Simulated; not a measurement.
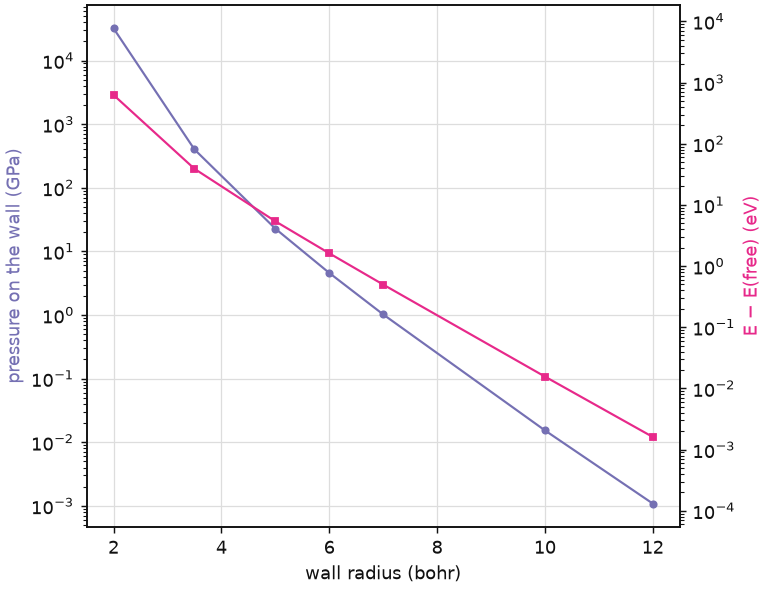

The neutral dubnium atom in the configuration [Rn] 5f14 6d3 7s2 (high spin). It is put inside a hard spherical wall of varying radius. Computed with the in-house radial solver: scalar-relativistic Kohn-Sham, PBE, spin-polarised, spherical densities, finite nucleus. The plot shows the pressure on the wall (left axis) and the energy above the free species (right axis).

> Read the pressure and the energy cost of confinement.

The pressure grows from 0.0011 GPa at 12 bohr through 4.6 GPa at 6 bohr to 32000 GPa at 2 bohr, and the energy above the free species from 0.00161 eV through 1.62 eV to 624.9 eV. The pressure is −dE/dV with V = 4πR³/3.

Cost: 9 timed runs behind this took 0.28 to 0.33 s of wall time each (median 0.29 s), on one thread (processor not recorded).
